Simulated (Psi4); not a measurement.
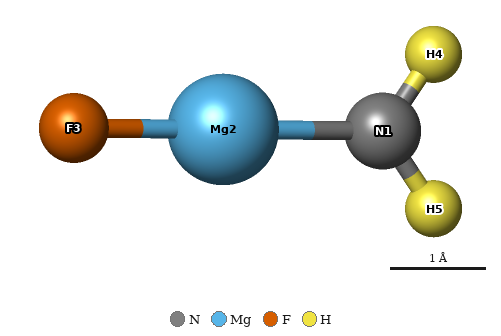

Fig. 1: The structure as given in the input (ball-and-stick view, seen at a tilt; atoms are numbered from 1 in the order of the input). Sticks mark near contacts.

# MgNH2F: molecular dynamics (part 1 of 2)

- system: MgNH2F
- method: SVWN-RPA/STO-3G, RKS (Psi4 1.11)

The geometry comes from this level: PBE0-D4/def2-TZVP.

### What the program printed
```
gradient() will perform analytic gradient computation.

   => Loading Basis Set <=

    Name: STO-3G
    Role: ORBITAL
    Keyword: BASIS

         ---------------------------------------------------------
                                   SCF
                              RKS Reference
                        1 Threads,   1525 MiB Core
         ---------------------------------------------------------

  ==> Geometry <==

    Molecular point group: c1
    Full point group: C1

    Geometry (in Angstrom), charge = 0, multiplicity = 1:

       Center              X                  Y                   Z               Mass
    ------------   -----------------  -----------------  -----------------  -----------------
         N           -1.217308144420     1.333625984112    -0.457610231631    14.003074004430
         MG          -0.005996806067     0.019865940887     0.007669302086    23.985041697000
         F            1.074825818521    -1.197740514634     0.387560923780    18.998403162730
         H           -1.111281723552     2.313799335849    -0.183893060541     1.007825032230
         H           -2.093723560720     1.262028110215    -0.946300410817     1.007825032230

  Running in c1 symmetry.

  Rotational constants: A =     12.51762  B =      0.14930  C =      0.14755 [cm^-1]
  Rotational constants: A = 375268.87467  B =   4475.87380  C =   4423.32279 [MHz]
  Nuclear repulsion =   82.547985295837833

  Charge       = 0
  Multiplicity = 1
  Electrons    = 30
  Nalpha       = 15
  Nbeta        = 15

  ==> Algorithm <==

  SCF Algorithm Type is DF.
  DIIS enabled.
  MOM disabled.
  Fractional occupation disabled.
  Guess Type is SAD.
  Energy threshold   = 1.00e-08
  Density threshold  = 1.00e-08
  Integral threshold = 1.00e-12

  ==> Primary Basis <==

  Basis Set: STO-3G
    Blend: STO-3G
    Number of shells: 13
    Number of basis functions: 21
    Number of Cartesian functions: 21
    Spherical Harmonics?: true
    Max angular momentum: 1

  ==> DFT Potential <==

   => LibXC <=

    Version 7.1.2

   => Composite Functional: SVWN <=

    Slater exchange
    Vosko, Wilk & Nusair (VWN5_RPA)

    Deriv               =              1
    GGA                 =          FALSE
    Meta                =          FALSE

    Exchange Hybrid     =          FALSE
    MP2 Hybrid          =          FALSE

   => Exchange Functionals <=

    1.0000         XC_LDA_X

   => Correlation Functionals <=

    1.0000   XC_LDA_C_VWN_RPA

   => LibXC Density Thresholds  <==

    XC_LDA_C_VWN_RPA:  1.00E-15
    XC_LDA_X:  1.00E-15

   => Molecular Quadrature <=

    Radial Scheme          =       TREUTLER
    Pruning Scheme         =           NONE
    Nuclear Scheme         =       TREUTLER

    Blocking Scheme        =         OCTREE
    BS radius alpha        =              1
    Pruning alpha          =              1
    Radial Points          =             75
    Spherical Points       =            302
    Total Points           =         105786
    Total Blocks           =            855
    Max Points             =            256
    Max Functions          =             20
    Weights Tolerance      =       1.00E-15

   => Loading Basis Set <=

    Name: (STO-3G AUX)
    Role: JKFIT
    Keyword: DF_BASIS_SCF

  ==> Integral Setup <==

  DFHelper Memory: AOs need 0.002 GiB; user supplied 1.105 GiB.
  SCF_SUBTYPE=INCORE selected. In-core MEM_DF algorithm will be used.
  Using in-core AOs.

  ==> MemDFJK: Density-Fitted J/K Matrices <==

    J tasked:                   Yes
    K tasked:                    No
    wK tasked:                   No
    Memory [MiB]:              1131
    Algorithm:                 Core
    Schwarz Cutoff:           1E-12
    Mask sparsity (%):       1.3605
    Fitting Condition:        1E-10

   => Auxiliary Basis Set <=

  Basis Set: (STO-3G AUX)
    Blend: DEF2-UNIVERSAL-JKFIT
    Number of shells: 96
    Number of basis functions: 302
    Number of Cartesian functions: 363
    Spherical Harmonics?: true
    Max angular momentum: 4

  Cached 100.0% of DFT collocation blocks in 0.013 [GiB].

  Minimum eigenvalue in the overlap matrix is 2.8628149432E-01.
  Reciprocal condition number of the overlap matrix is 1.3764693716E-01.
    Using symmetric orthogonalization.

  ==> Pre-Iterations <==

  SCF Guess: Superposition of Atomic Densities via on-the-fly atomic UHF (no occupation information).

   -------------------------
    Irrep   Nso     Nmo
   -------------------------
     A         21      21
   -------------------------
    Total      21      21
   -------------------------

  ==> Iterations <==

                           Total Energy        Delta E     RMS |[F,P]|

   @DF-RKS iter SAD:  -348.48618522883396   -3.48486e+02   0.00000e+00
   @DF-RKS iter   1:  -349.57355505598514   -1.08737e+00   2.00595e-02 DIIS/ADIIS
   @DF-RKS iter   2:  -349.00535310457150    5.68202e-01   5.32546e-02 DIIS/ADIIS
   @DF-RKS iter   3:  -349.68751395326871   -6.82161e-01   9.44700e-03 DIIS/ADIIS
   @DF-RKS iter   4:  -349.70751705257322   -2.00031e-02   3.52340e-03 DIIS/ADIIS
   @DF-RKS iter   5:  -349.71178100516158   -4.26395e-03   2.52879e-04 DIIS/ADIIS
   @DF-RKS iter   6:  -349.71180293320026   -2.19280e-05   1.47896e-05 DIIS
   @DF-RKS iter   7:  -349.71180301545888   -8.22586e-08   4.38540e-06 DIIS
   @DF-RKS iter   8:  -349.71180302152652   -6.06764e-09   5.51031e-07 DIIS
   @DF-RKS iter   9:  -349.71180302162514   -9.86233e-11   3.29743e-08 DIIS
   @DF-RKS iter  10:  -349.71180302162543   -2.84217e-13   1.94560e-09 DIIS
  Energy and wave function converged.

  ==> Post-Iterations <==

   Electrons on quadrature grid:
      Ntotal   =   29.9999553853 ; deviation = -4.461e-05

    Orbital Energies [Eh]
    ---------------------

    Doubly Occupied:

       1A    -45.514764     2A    -23.579609     3A    -13.462783
       4A     -2.756695     5A     -1.520901     6A     -1.518554
       7A     -1.511403     8A     -0.814918     9A     -0.605955
      10A     -0.294727    11A     -0.176513    12A     -0.109915
      13A     -0.054530    14A     -0.053782    15A      0.004072

    Virtual:

      16A      0.197711    17A      0.288056    18A      0.314247
      19A      0.438383    20A      0.492936    21A      0.725772

    Final Occupation by Irrep:
              A
    DOCC [    15 ]
    NA   [    15 ]
    NB   [    15 ]

  @DF-RKS Final Energy:  -349.71180302162543

   => Energetics <=

    Nuclear Repulsion Energy =             82.5479852958378331
    One-Electron Energy =                -657.6216710003573098
    Two-Electron Energy =                 258.8089690647922794
    DFT Exchange-Correlation Energy =     -33.4470863818982309
    Empirical Dispersion Energy =           0.0000000000000000
    VV10 Nonlocal Energy =                  0.0000000000000000
    Total Energy =                       -349.7118030216254283

Computation Completed

Properties will be evaluated at   0.000000,   0.000000,   0.000000 [a0]

Properties computed using the SCF density matrix

 Multipole Moments:

 ------------------------------------------------------------------------------------
     Multipole            Electronic (a.u.)      Nuclear  (a.u.)        Total (a.u.)
 ------------------------------------------------------------------------------------

 L = 1.  Multiply by 2.5417464519 to convert [e a0] to [Debye]
 Dipole X            :          3.9865084           -4.0150852           -0.0285768
 Dipole Y            :         -4.3984683            4.4785300            0.0800617
 Dipole Z            :          1.4764418           -1.4236916            0.0527502
 Magnitude           :                                                    0.1000454

 ------------------------------------------------------------------------------------

	total time  =          1 seconds =       0.02 minutes

         ------------------------------------------------------------
                                   SCF GRAD
         ------------------------------------------------------------

  ==> Geometry <==

    Molecular point group: c1
    Full point group: C1

    Geometry (in Angstrom), charge = 0, multiplicity = 1:

       Center              X                  Y                   Z               Mass
    ------------   -----------------  -----------------  -----------------  -----------------
         N           -1.217308144420     1.333625984112    -0.457610231631    14.003074004430
         MG          -0.005996806067     0.019865940887     0.007669302086    23.985041697000
         F            1.074825818521    -1.197740514634     0.387560923780    18.998403162730
         H           -1.111281723552     2.313799335849    -0.183893060541     1.007825032230
         H           -2.093723560720     1.262028110215    -0.946300410817     1.007825032230

  Nuclear repulsion =   82.547985295837833

  ==> Basis Set <==

  Basis Set: STO-3G
    Blend: STO-3G
    Number of shells: 13
    Number of basis functions: 21
    Number of Cartesian functions: 21
    Spherical Harmonics?: true
    Max angular momentum: 1

  ==> DFJKGrad: Density-Fitted SCF Gradients <==

    Gradient:                    1
    J tasked:                  Yes
    K tasked:                   No
    wK tasked:                  No
    Integrals threads:           1
    Memory [MiB]:             1144
    Schwarz Cutoff:          1E-12
    Fitting Condition:       1E-10

   => Auxiliary Basis Set <=

  Basis Set: (STO-3G AUX)
    Blend: DEF2-UNIVERSAL-JKFIT
    Number of shells: 96
    Number of basis functions: 302
    Number of Cartesian functions: 363
    Spherical Harmonics?: true
    Max angular momentum: 4

  ==> DFT Potential <==

   => LibXC <=

    Version 7.1.2

   => Composite Functional: SVWN <=

    Slater exchange
    Vosko, Wilk & Nusair (VWN5_RPA)

    Deriv               =              1
    GGA                 =          FALSE
    Meta                =          FALSE

    Exchange Hybrid     =          FALSE
    MP2 Hybrid          =          FALSE

   => Exchange Functionals <=

    1.0000         XC_LDA_X

   => Correlation Functionals <=

    1.0000   XC_LDA_C_VWN_RPA

   => LibXC Density Thresholds  <==

    XC_LDA_C_VWN_RPA:  1.00E-15
    XC_LDA_X:  1.00E-15

   => Molecular Quadrature <=

    Radial Scheme          =       TREUTLER
    Pruning Scheme         =           NONE
    Nuclear Scheme         =       TREUTLER

    Blocking Scheme        =         OCTREE
    BS radius alpha        =              1
    Pruning alpha          =              1
    Radial Points          =             75
    Spherical Points       =            302
    Total Points           =         105786
    Total Blocks           =            855
    Max Points             =            256
    Max Functions          =             20
    Weights Tolerance      =       1.00E-15

  -Total Gradient:
     Atom            X                  Y                   Z
    ------   -----------------  -----------------  -----------------
       1       -0.040050891819     0.020805760044    -0.017610294067
       2        0.015890517905    -0.013486301671     0.006736756785
       3       -0.001456092552     0.000941586889    -0.000701357162
       4       -0.002395353441    -0.014749898288    -0.004622260780
       5        0.027914894436     0.006598889732     0.016180024453

	total time  =          0 seconds =       0.00 minutes
```

### Standard output
```
step   0  Epot   -9515.993671  Ekin  0.052327  Etot   -9515.941344 eV  T    81.0 K
step   1  Epot   -9515.998888  Ekin  0.057522  Etot   -9515.941366 eV  T    89.0 K
step   2  Epot   -9516.006504  Ekin  0.065099  Etot   -9515.941404 eV  T   100.7 K
step   3  Epot   -9516.015749  Ekin  0.074297  Etot   -9515.941452 eV  T   115.0 K
step   4  Epot   -9516.025694  Ekin  0.084193  Etot   -9515.941500 eV  T   130.3 K
step   5  Epot   -9516.035373  Ekin  0.093831  Etot   -9515.941543 eV  T   145.2 K
step   6  Epot   -9516.043908  Ekin  0.102336  Etot   -9515.941572 eV  T   158.3 K
step   7  Epot   -9516.050604  Ekin  0.109018  Etot   -9515.941585 eV  T   168.7 K
step   8  Epot   -9516.055026  Ekin  0.113447  Etot   -9515.941579 eV  T   175.5 K
step   9  Epot   -9516.057036  Ekin  0.115482  Etot   -9515.941554 eV  T   178.7 K
step  10  Epot   -9516.056785  Ekin  0.115272  Etot   -9515.941513 eV  T   178.4 K
step  11  Epot   -9516.054682  Ekin  0.113222  Etot   -9515.941459 eV  T   175.2 K
step  12  Epot   -9516.051334  Ekin  0.109935  Etot   -9515.941398 eV  T   170.1 K
step  13  Epot   -9516.047471  Ekin  0.106136  Etot   -9515.941335 eV  T   164.2 K
step  14  Epot   -9516.043867  Ekin  0.102593  Etot   -9515.941274 eV  T   158.7 K
step  15  Epot   -9516.041261  Ekin  0.100041  Etot   -9515.941220 eV  T   154.8 K
step  16  Epot   -9516.040292  Ekin  0.099115  Etot   -9515.941177 eV  T   153.4 K
step  17  Epot   -9516.041438  Ekin  0.100290  Etot   -9515.941147 eV  T   155.2 K
step  18  Epot   -9516.044980  Ekin  0.103848  Etot   -9515.941132 eV  T   160.7 K
step  19  Epot   -9516.050978  Ekin  0.109847  Etot   -9515.941132 eV  T   170.0 K
step  20  Epot   -9516.059266  Ekin  0.118120  Etot   -9515.941146 eV  T   182.8 K
step  21  Epot   -9516.069459  Ekin  0.128286  Etot   -9515.941174 eV  T   198.5 K
step  22  Epot   -9516.080989  Ekin  0.139778  Etot   -9515.941211 eV  T   216.3 K
step  23  Epot   -9516.093144  Ekin  0.151888  Etot   -9515.941256 eV  T   235.0 K
step  24  Epot   -9516.105132  Ekin  0.163830  Etot   -9515.941303 eV  T   253.5 K
step  25  Epot   -9516.116152  Ekin  0.174805  Etot   -9515.941347 eV  T   270.5 K
step  26  Epot   -9516.125471  Ekin  0.184088  Etot   -9515.941383 eV  T   284.8 K
step  27  Epot   -9516.132507  Ekin  0.191099  Etot   -9515.941408 eV  T   295.7 K
step  28  Epot   -9516.136895  Ekin  0.195478  Etot   -9515.941417 eV  T   302.5 K
step  29  Epot   -9516.138547  Ekin  0.197139  Etot   -9515.941408 eV  T   305.0 K
step  30  Epot   -9516.137673  Ekin  0.196290  Etot   -9515.941383 eV  T   303.7 K
step  31  Epot   -9516.134775  Ekin  0.193433  Etot   -9515.941343 eV  T   299.3 K
step  32  Epot   -9516.130604  Ekin  0.189311  Etot   -9515.941293 eV  T   292.9 K
step  33  Epot   -9516.126071  Ekin  0.184830  Etot   -9515.941241 eV  T   286.0 K
step  34  Epot   -9516.122142  Ekin  0.180948  Etot   -9515.941194 eV  T   280.0 K
step  35  Epot   -9516.119710  Ekin  0.178549  Etot   -9515.941160 eV  T   276.3 K
step  36  Epot   -9516.119468  Ekin  0.178322  Etot   -9515.941146 eV  T   275.9 K
step  37  Epot   -9516.121814  Ekin  0.180658  Etot   -9515.941155 eV  T   279.5 K
step  38  Epot   -9516.126779  Ekin  0.185590  Etot   -9515.941189 eV  T   287.2 K
step  39  Epot   -9516.134022  Ekin  0.192778  Etot   -9515.941244 eV  T   298.3 K
step  40  Epot   -9516.142869  Ekin  0.201555  Etot   -9515.941314 eV  T   311.9 K
```

### Trajectory as extended XYZ (Å, eV, eV/Å), 41 frames, from step=0 to step=40
```
5
Properties=species:S:1:pos:R:3:forces:R:3 step=0 energy=-9515.99375
N    -0.5505    0.6059   -0.2189    2.1353  -2.3715   0.8080
Mg    0.6681   -0.7445    0.2401    0.4592  -0.5081   0.1719
F     1.8083   -2.0079    0.6694   -1.5667   1.7357  -0.5896
H    -0.5493    1.5541    0.1250    0.1159   1.4109   0.6004
H    -1.3268    0.5188   -0.8570   -1.1434  -0.2674  -0.9906
5
Properties=species:S:1:pos:R:3:forces:R:3 step=1 energy=-9515.99897
N    -0.5507    0.6055   -0.2191    2.1851  -2.1919   0.9080
Mg    0.6685   -0.7445    0.2405    0.4398  -0.4934   0.1617
F     1.8080   -2.0077    0.6688   -1.5526   1.7219  -0.5828
H    -0.5460    1.5574    0.1245    0.1156   1.2329   0.5296
H    -1.3295    0.5192   -0.8530   -1.1874  -0.2700  -1.0162
5
Properties=species:S:1:pos:R:3:forces:R:3 step=2 energy=-9516.00658
N    -0.5509    0.6049   -0.2192    2.1930  -1.9785   0.9854
Mg    0.6689   -0.7446    0.2409    0.4202  -0.4785   0.1515
F     1.8076   -2.0075    0.6683   -1.5369   1.7063  -0.5756
H    -0.5426    1.5614    0.1244    0.1112   1.0147   0.4433
H    -1.3329    0.5194   -0.8496   -1.1870  -0.2647  -1.0042
5
Properties=species:S:1:pos:R:3:forces:R:3 step=3 energy=-9516.01583
N    -0.5509    0.6043   -0.2193    2.1585  -1.7414   1.0366
Mg    0.6693   -0.7447    0.2413    0.4005  -0.4635   0.1413
F     1.8072   -2.0072    0.6677   -1.5196   1.6890  -0.5677
H    -0.5392    1.5660    0.1245    0.1027   0.7671   0.3456
H    -1.3370    0.5194   -0.8468   -1.1413  -0.2519  -0.9553
5
Properties=species:S:1:pos:R:3:forces:R:3 step=4 energy=-9516.02577
N    -0.5509    0.6036   -0.2194    2.0833  -1.4909   1.0601
Mg    0.6697   -0.7447    0.2417    0.3805  -0.4482   0.1311
F     1.8067   -2.0068    0.6670   -1.5007   1.6699  -0.5593
H    -0.5357    1.5711    0.1248    0.0903   0.5009   0.2410
H    -1.3418    0.5193   -0.8445   -1.0524  -0.2324  -0.8722
5
Properties=species:S:1:pos:R:3:forces:R:3 step=5 energy=-9516.03545
N    -0.5508    0.6028   -0.2194    1.9711  -1.2367   1.0560
Mg    0.6701   -0.7448    0.2421    0.3602  -0.4326   0.1208
F     1.8062   -2.0064    0.6664   -1.4803   1.6491  -0.5504
H    -0.5322    1.5765    0.1253    0.0744   0.2268   0.1337
H    -1.3473    0.5190   -0.8428   -0.9242  -0.2073  -0.7595
5
Properties=species:S:1:pos:R:3:forces:R:3 step=6 energy=-9516.04399
N    -0.5506    0.6020   -0.2194    1.8273  -0.9871   1.0264
Mg    0.6705   -0.7449    0.2426    0.3394  -0.4167   0.1105
F     1.8056   -2.0060    0.6658   -1.4583   1.6265  -0.5409
H    -0.5286    1.5820    0.1258    0.0557  -0.0455   0.0275
H    -1.3533    0.5186   -0.8415   -0.7628  -0.1781  -0.6226
5
Properties=species:S:1:pos:R:3:forces:R:3 step=7 energy=-9516.05068
N    -0.5503    0.6011   -0.2193    1.6586  -0.7492   0.9744
Mg    0.6709   -0.7450    0.2430    0.3181  -0.4002   0.1001
F     1.8050   -2.0055    0.6651   -1.4348   1.6023  -0.5309
H    -0.5250    1.5875    0.1264    0.0349  -0.3078  -0.0745
H    -1.3597    0.5182   -0.8406   -0.5753  -0.1461  -0.4681
5
Properties=species:S:1:pos:R:3:forces:R:3 step=8 energy=-9516.05510
N    -0.5499    0.6002   -0.2192    1.4721  -0.5285   0.9042
Mg    0.6714   -0.7451    0.2434    0.2961  -0.3830   0.0895
F     1.8043   -2.0049    0.6644   -1.4098   1.5763  -0.5204
H    -0.5213    1.5928    0.1269    0.0127  -0.5531  -0.1696
H    -1.3665    0.5176   -0.8400   -0.3694  -0.1127  -0.3026
```

The Psi4 run behind this (5 atoms in its input) took 40 s on one thread of Intel Xeon Platinum 8488C (Sapphire Rapids). The host was shared with other jobs, which can slow a run.
